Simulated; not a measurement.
# CsPbCl3 (model cell, started as cubic perovskite with Pb in the octahedra): following an unstable mode, part 2 of 3

Which phase does CsPbCl3 (model cell, started as cubic perovskite with Pb in the octahedra) fall into along its unstable mode, and how much energy does it gain?

DFT PBEsol, scalar-relativistic, plane waves, PAW; PAW set soft_1.

So far, highest frequency on the path or at a solved wavevector (cm⁻¹): step 2 (the dispersion) 263. Also lowest frequency on the path (cm⁻¹): step 2 -48.0.

## 5. Energy along the mode, all amplitudes (two of the runs are shown above)

An imaginary frequency means negative curvature, so the energy should fall and then rise again as anharmonic terms take over.

This step gave:

```yaml
depth_at_the_lowest_point_sampled: 10.15 meV/atom
largest_atomic_shift_at_that_point: 0.6 Å
```

Energy from the parent against largest atomic shift:

```
largest atomic shift (Å)  energy from the parent (meV/atom)
                   0.000                                  0
                   0.040                             -0.096
                   0.080                              -0.38
                   0.140                              -1.14
                   0.220                              -2.70
                   0.320                              -5.22
                   0.450                              -8.53
                   0.600                              -10.2
```

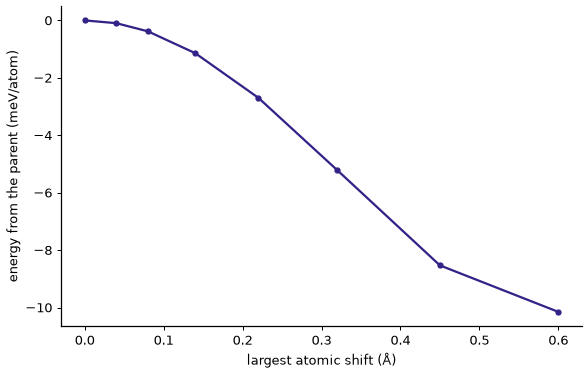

Energy from the parent against largest atomic shift.

Displacement at unit largest shift by atom:

```
atom   x (Å)   y (Å)   z (Å)   size
 Cs1   0.000   0.000   0.000  0.000
 Cs2   0.000   0.000   0.000  0.000
 Pb3   0.000   0.000   0.000  0.000
 Pb4   0.000   0.000   0.000  0.000
 Cl5  -0.707   0.707   0.000  1.000
 Cl6   0.707  -0.707   0.000  1.000
 Cl7   0.000   0.000   0.707  0.707
 Cl8   0.000   0.000  -0.707  0.707
 Cl9   0.000   0.000   0.707  0.707
Cl10   0.000   0.000  -0.707  0.707
```

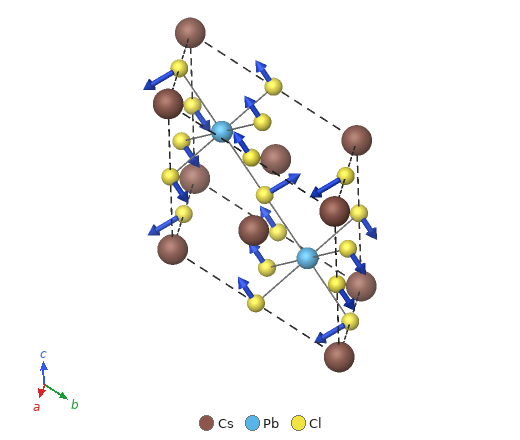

Displacement at unit largest shift as arrows, the longest 1.000 Å. Some periodic images of atoms are drawn too.

The lowest of the steps tried is the last one, at 0.6 Å, 10.2 meV/atom below the parent; the bottom of the well need not coincide with a step.

## 6. Relaxing from the distorted cell

Starting from the lowest point found, all atoms and the cell are let go, so that strain and other modes of the same symmetry can join in.

input.yaml reads:

```yaml
crystal:
  lattice:
    - [5.6180085334, 5.6180085334, 0.0]
    - [5.6180085334, 0.0, 5.6180085334]
    - [5.6180085334, 0.0, -5.6180085334]
  atoms:
    - { symbol: Cs, position: [0.0, 0.0, 0.0] }
    - { symbol: Cs, position: [0.0, 0.5, 0.5] }
    - { symbol: Pb, position: [0.5, 0.25, 0.75] }
    - { symbol: Pb, position: [0.5, 0.75, 0.25] }
    - { symbol: Cl, position: [0.5755185874, -0.0755185874, 0.9244814126] }
    - { symbol: Cl, position: [0.4244814126, 0.5755185874, 0.5755185874] }
    - { symbol: Cl, position: [0.0, 0.0377592937, 0.4622407063] }
    - { symbol: Cl, position: [0.0, 0.4622407063, 0.0377592937] }
    - { symbol: Cl, position: [0.5, 0.0377592937, 0.4622407063] }
    - { symbol: Cl, position: [0.5, 0.4622407063, 0.0377592937] }
kpoints:
  mp_grid: { grid: [6, 6, 6] }
hamiltonian:
  xc: pbesol
  pseudopotentials: { kind: paw, paw: { folder: soft_1 }, xc_functional: pbe }
scf:
  occupations: { method: fixed }
output:
  forces: true
  stress: true
  eigenvalues: true
relax:
  adjacent_minimum: "off"
  f_tol: 0.002
  max_steps: 120
  cell: { stress_tol: 0.03 }
```

On the command line:

```sh
dft run input.yaml --threads 4 --pin off --max-ram 16384MiB --backend cpu --events-out ev --progress --plain --runs-dir out
```

Numbers of over 12 decimals in the logs are rounded to 6 here.

The program printed:

```text
[...]
Crystal: 10 atoms, lattice volume = 354.631 Å³
Basis set: ecut = 420 eV, 6879 PW (Γ), exchange–correlation on 108×108×108 points (8 copies of the dense FFT grid, shifted against one another)
Bands: 54, of which v1, the nominal top of the filled ones, is band 44 counted from 1 (43 counted from 0)
Symmetry: 8 space group operations
[...]
k-points: 46 of 216
[...]
SCF iter   1: F=—  HF=-41068.520175 eV  |F-HF|=—  |Δ(HF+E_count)|=         —  Δρ=2.47e-2  dr2=5.11e0  ethr=3.10e-3  ⟨swp⟩=6.2  Hψ=9541  notcnv=0  defer=315
[...]
SCF iter   8: F=-41066.066111 eV  HF=-41066.066111 eV  |F-HF|=1.66e-8  |Δ(HF+E_count)|=   9.01e-8  Δρ=1.90e-6  dr2=1.72e-8  ethr=1.14e-10  ⟨swp⟩=19.4  Hψ=17931  notcnv=0
SCF 1 converged in 8 iterations: F = -41066.066111 eV  dr2 = 1.72e-8
[...]
relax step   1: F+E_penalty+E_count = -41066.06611062 eV  Δ(F+E_penalty+E_count) = +0.000e0 eV  max|allowed force component| = 8.682e-2 eV/Å  Δτ_max = 0.0000 Å  P = -0.459 GPa  Ω = 354.631 Å³  (8 SCF iters, dr2 threshold 1.00e-7 eV, accepted)
Crystal: 10 atoms, lattice volume = 349.874 Å³
Basis set: ecut = 420 eV, 6847 PW (Γ), exchange–correlation on 108×108×108 points (8 copies of the dense FFT grid, shifted against one another)
[...]
iter 1 solved again at ethr=4.20e-6 eV; its pass at ethr=3.10e-3 eV (dr2=3.69e-3 eV) is discarded
[...]
SCF iter   5: F=-41066.087622 eV  HF=-41066.087621 eV  |F-HF|=3.03e-7  |Δ(HF+E_count)|=   4.88e-7  Δρ=7.93e-6  dr2=2.54e-7  ethr=1.14e-9  ⟨swp⟩=16.6  Hψ=16751  notcnv=0
SCF 2 converged in 5 iterations: F = -41066.087622 eV  dr2 = 2.54e-7
[...]
relax step   2: F+E_penalty+E_count = -41066.08762178 eV  Δ(F+E_penalty+E_count) = -2.151e-2 eV  max|allowed force component| = 6.126e-2 eV/Å  Δτ_max = 0.0202 Å  P = -0.160 GPa  Ω = 349.874 Å³  energy of the carried Pulay correction = +2.252e-4 eV  (5 SCF iters, dr2 threshold 1.00e-6 eV, accepted)
Crystal: 10 atoms, lattice volume = 346.274 Å³
Basis set: ecut = 420 eV, 6755 PW (Γ), exchange–correlation on 108×108×108 points (8 copies of the dense FFT grid, shifted against one another)
[...]
SCF iter   6: F=-41066.101853 eV  HF=-41066.101853 eV  |F-HF|=1.26e-8  |Δ(HF+E_count)|=   1.58e-6  Δρ=5.32e-6  dr2=1.33e-7  ethr=2.77e-10  ⟨swp⟩=17.2  Hψ=16521  notcnv=0
SCF 3 converged in 6 iterations: F = -41066.101853 eV  dr2 = 1.33e-7
[...]
relax step   3: F+E_penalty+E_count = -41066.10185255 eV  Δ(F+E_penalty+E_count) = -1.423e-2 eV  max|allowed force component| = 2.310e-2 eV/Å  Δτ_max = 0.0601 Å  P = +0.043 GPa  Ω = 346.274 Å³  energy of the carried Pulay correction = +3.991e-4 eV  (6 SCF iters, dr2 threshold 2.44e-7 eV, accepted)
[...]
relax step   4: F+E_penalty+E_count = -41066.10502575 eV  Δ(F+E_penalty+E_count) = -3.173e-3 eV  max|allowed force component| = 6.865e-3 eV/Å  Δτ_max = 0.0489 Å  P = +0.002 GPa  Ω = 345.709 Å³  energy of the carried Pulay correction = +4.267e-4 eV  (6 SCF iters, dr2 threshold 3.34e-8 eV, accepted)
[...]
relax step   5: F+E_penalty+E_count = -41066.10516225 eV  Δ(F+E_penalty+E_count) = -1.365e-4 eV  max|allowed force component| = 7.666e-4 eV/Å  Δτ_max = 0.0066 Å  P = +0.002 GPa  Ω = 345.826 Å³  energy of the carried Pulay correction = +4.209e-4 eV  (6 SCF iters, dr2 threshold 2.95e-9 eV, accepted)
[...]
SCF iter   4: F=-41066.104762 eV  HF=-41066.104762 eV  |F-HF|=5.82e-11  |Δ(HF+E_count)|=   2.25e-8  Δρ=8.47e-8  dr2=1.26e-11  ethr=1.00e-12  ⟨swp⟩=18.6  Hψ=20416  notcnv=0
SCF 6 converged in 4 iterations: F = -41066.104762 eV  dr2 = 1.26e-11
relax step   6: F+E_penalty+E_count = -41066.10476228 eV  Δ(F+E_penalty+E_count) = +4.000e-4 eV  max|allowed force component| = 7.629e-4 eV/Å  Δτ_max = 0.0000 Å  P = +0.001 GPa  Ω = 345.826 Å³  stress off target by 2.14e-3 GPa  SCF on the basis re-selected at this cell (its energy is not comparable with the rows above)  (4 SCF iters)
basis re-selected at this cell: Δ(F+E_penalty+E_count) = +4.000e-4 eV, ΔP = -0.000 GPa vs the last step (what re-selecting the basis moved, of the pressure what is left beyond the Pulay correction that the steps carried, after the strain that the cell walked since its last selection, with what the two solves' SCF thresholds leave and, on support functions, any second-order correction that the steps lacked; it is no m [...]
SCF converged after 4 iterations
Free energy (F): -41066.104762 eV
[...]
Internal energy: -41066.104762 eV  (E = F + TS)
E sigma→0 (E₀):  -41066.104762 eV
Fermi energy:    3.742328 eV
[...]
--- Forces (eV/Å), atoms counted from 1 ---
  atom   1  Cs    -0.00023472     0.00023472     0.00000000
  atom   2  Cs     0.00023472    -0.00023472     0.00000000
  atom   3  Pb    -0.00000000     0.00000000     0.00000000
  atom   4  Pb    -0.00000000     0.00000000     0.00000000
  atom   5  Cl     0.00076292    -0.00076292     0.00000000
  atom   6  Cl    -0.00076292     0.00076292     0.00000000
  atom   7  Cl     0.00000000     0.00000000     0.00000583
  atom   8  Cl     0.00000000     0.00000000    -0.00000583
  atom   9  Cl    -0.00000000    -0.00000000     0.00000583
  atom  10  Cl    -0.00000000     0.00000000    -0.00000583
  max |Σ_I F_I| component: 1.08e-19 eV/Å
--- Stress (GPa, compression-positive) ---
        0.001960       0.000180       0.000000
        0.000180       0.001960       0.000000
        0.000000       0.000000      -0.000372
  P = ⅓ Tr σ = 0.0012 GPa (0.012 kbar)
--- Band table (eV; the first three rows and the last of 46) ---
  k-point 0: bands = [... 40 lower, 1.7822, 1.8239, 1.8946, 3.7423, 5.9572, 5.9887, 6.0548, 7.6798, ... 6 higher]
  k-point 1: bands = [... 40 lower, 1.7768, 1.8091, 1.9199, 3.3824, 6.1857, 6.2617, 6.3722, 7.8747, ... 6 higher]
  k-point 2: bands = [... 40 lower, 1.7382, 1.7812, 1.9476, 2.6827, 6.7824, 6.8641, 7.1129, 8.2420, ... 6 higher]
  k-point 45: bands = [... 40 lower, 1.6233, 1.7708, 2.4252, 2.7263, 6.5069, 6.6858, 7.2078, 8.4111, ... 6 higher]
--- Relaxed structure (5 steps of the walk, 5 accepted, 1 SCFs on fresh bases) ---
  F+E_penalty+E_count = -41066.10476228 eV   max|allowed force component| = 7.629e-4 eV/Å   (the final SCF, on the basis selected at the relaxed cell)
  cell:  # Å, volume = 345.8259 Å³
    - [5.527405, 5.527405, 0.0]
    - [5.590535, -0.063131, 5.533197]
    - [5.590535, -0.063131, -5.533197]
  atoms:
    - { symbol: Cs, position: [-0.011667, 0.011667, 0.011667] }
    - { symbol: Cs, position: [0.011667, 0.488333, 0.488333] }
    - { symbol: Pb, position: [0.500000, 0.250000, 0.75] }
    - { symbol: Pb, position: [0.500000, 0.75, 0.250000] }
    - { symbol: Cl, position: [0.581305, -0.081305, 0.918695] }
    - { symbol: Cl, position: [0.418695, 0.581305, 0.581305] }
    - { symbol: Cl, position: [8.673617379884035e-19, 0.045488, 0.454512] }
    - { symbol: Cl, position: [8.673617379884035e-19, 0.454512, 0.045488] }
    - { symbol: Cl, position: [0.500000, 0.045488, 0.454512] }
    - { symbol: Cl, position: [0.500000, 0.454512, 0.045488] }
```

Wall time 96 s (4 threads of Arm Neoverse V1, shared host); peak memory 1.2 GiB.

Step by step:

```
step  energy less that of the first step (eV)  largest force component (eV/Å)  pressure (GPa)  volume (Å³)
   1                                   0.0000                          0.0868           -0.46       354.63
   2                                  -0.0215                          0.0613           -0.16       349.87
   3                                  -0.0357                          0.0231            0.04       346.27
   4                                  -0.0389                          0.0069            0.00       345.71
   5                                  -0.0391                          0.0008            0.00       345.83
  6*                                  -0.0387                          0.0008            0.00       345.83
```

Relaxation steps marked * repeat the geometry before them on a plane-wave basis chosen anew for their cell, so energy and pressure can jump there.

The run keeps the 8 symmetry operations that it works with, so distortions that break them were not tested.

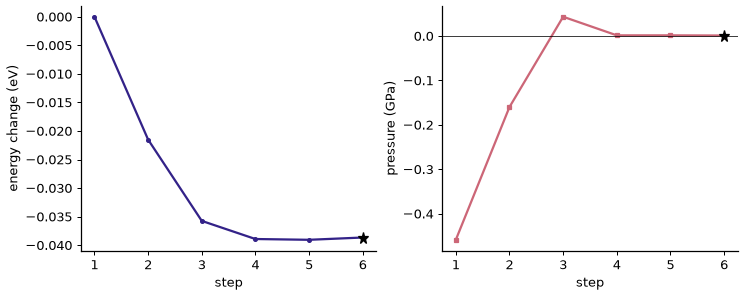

Energy and pressure along the relaxation. Stars mark steps on a basis chosen anew.

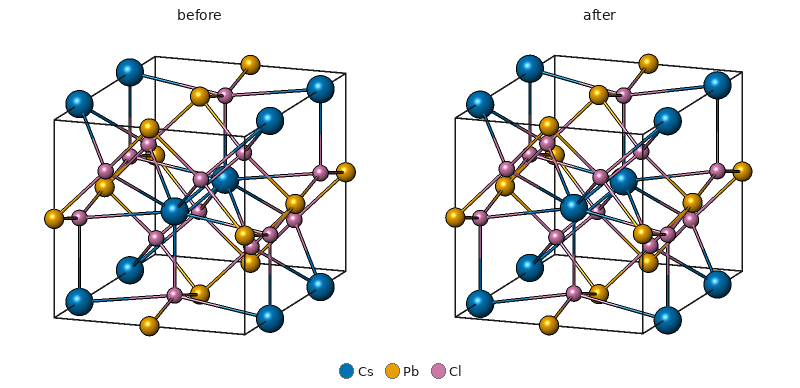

Before and after, at one scale.

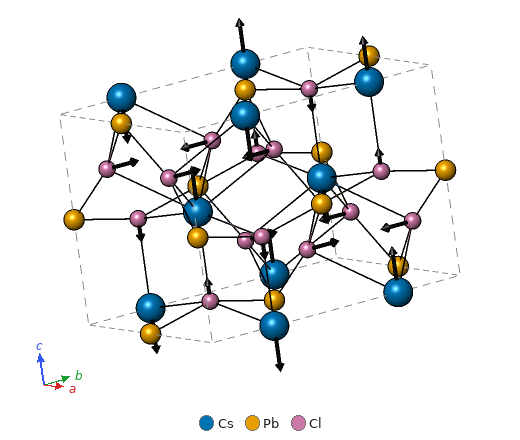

Displacements in the relaxation, exaggerated, measured against the changing cell; the longest in the cell stands for 0.09 Å. Some periodic images of atoms are drawn too.

```
conventional cell, symmetrised  before   after  change
                         a (Å)   7.945   7.817  -1.6 %
                         b (Å)  11.236  11.066  -1.5 %
                         c (Å)   7.945   7.995  +0.6 %
              volume (Å³/atom)   35.46   34.58  -2.5 %
```

The atoms that moved most (Å, as changes of fractional coordinates times the final cell):

```
atom      dx      dy      dz  length
 Cs2  -0.066   0.066   0.000   0.093
 Cs1   0.066  -0.066   0.000   0.093
 Cl9   0.000   0.000   0.086   0.086
Cl10   0.000   0.000  -0.086   0.086
 Cl7   0.000   0.000   0.086   0.086
 Cl8   0.000   0.000  -0.086   0.086
 Cl6   0.033  -0.033   0.000   0.046
 Cl5  -0.033   0.033   0.000   0.046
```

Numbers from this step:

```yaml
pressure: 0.001183 GPa
gap_on_the_k_mesh: 2.215 eV
volume_per_atom: 34.58 Å³
```

The distorted start has space group Imma; the relaxation ends in Imma.

## 7. The new phase in its own primitive cell

The relaxed structure is symmetrised, reduced to its primitive cell and relaxed tightly, as its phonons need.

input.yaml, the sections that differ from step 6:

```yaml
crystal:
  lattice:
    - [-3.9084652934, 5.5331968505, 3.997745487]
    - [3.9084652934, -5.5331968505, 3.997745487]
    - [3.9084652934, 5.5331968505, -3.997745487]
  atoms:
    - { symbol: Cs, position: [0.7616665535, 0.0116665535, 0.75] }
    - { symbol: Cs, position: [0.2383334465, 0.9883334465, 0.25] }
    - { symbol: Pb, position: [0.0, 0.5, 0.5] }
    - { symbol: Pb, position: [0.5, 0.5, 0.0] }
    - { symbol: Cl, position: [0.6686953218, 0.4186953218, 0.25] }
    - { symbol: Cl, position: [0.3313046782, 0.5813046782, 0.75] }
    - { symbol: Cl, position: [0.7954881549, 0.5, 0.7954881549] }
    - { symbol: Cl, position: [0.2045118451, 0.5, 0.2045118451] }
    - { symbol: Cl, position: [0.7954881549, 0.0, 0.2954881549] }
    - { symbol: Cl, position: [0.2045118451, 0.0, 0.7045118451] }
relax:
  adjacent_minimum: "off"
  f_tol: 0.001
  max_steps: 60
  cell: { stress_tol: 0.01 }
# kpoints, hamiltonian, scf, output: as in step 6
```

The program printed:

```text
[...]
Crystal: 10 atoms, lattice volume = 345.826 Å³
Basis set: ecut = 420 eV, 6759 PW (Γ), exchange–correlation on 108×108×108 points (8 copies of the dense FFT grid, shifted against one another)
Bands: 54, of which v1, the nominal top of the filled ones, is band 44 counted from 1 (43 counted from 0)
Symmetry: 8 space group operations
[...]
k-points: 46 of 216
[...]
- { symbol: Pb, position: [0, 0.5, 0.5] }
    - { symbol: Pb, position: [0.500000, 0.500000, 0] }
    - { symbol: Cl, position: [0.668778, 0.418778, 0.250000] }
    - { symbol: Cl, position: [0.331222, 0.581222, 0.75] }
    - { symbol: Cl, position: [0.795501, 0.500000, 0.795501] }
    - { symbol: Cl, position: [0.204499, 0.500000, 0.204499] }
    - { symbol: Cl, position: [0.795501, 0.0, 0.295501] }
    - { symbol: Cl, position: [0.204499, -1.1102230246251565e-16, 0.704499] }
[key lines of the parts left out:]
SCF converged after 5 iterations
Free energy (F): -41066.104763 eV
Fermi energy:    3.742120 eV
P = ⅓ Tr σ = 0.0006 GPa (0.006 kbar)
```

The job ended after 48 s (4 threads; peak memory 1.2 GiB; 3.2 min of CPU time).

Little changed from the start: no atom moved by 0.005 Å and no cell edge by 0.1 %.

Numbers from this step:

```yaml
pressure: 5.67e-4 GPa
direct_gap_on_mesh: 2.215 eV
```

The largest force component left is 0.34 meV/Å and the pressure is 0.001 GPa, within the tolerances set. The cell now holds 34.58 Å³/atom.

(Continued in part 3 of 3.)

[Logs are printed without paths, hosts, clocks, repeated set-up lines and the standing remarks that a program may print on its own settings, such as how far it seeks lower states.]

[Hosts, paths, dates, database ids (printed as entryN), source tags and the programs' standing remarks are cut or masked in the printed files.]
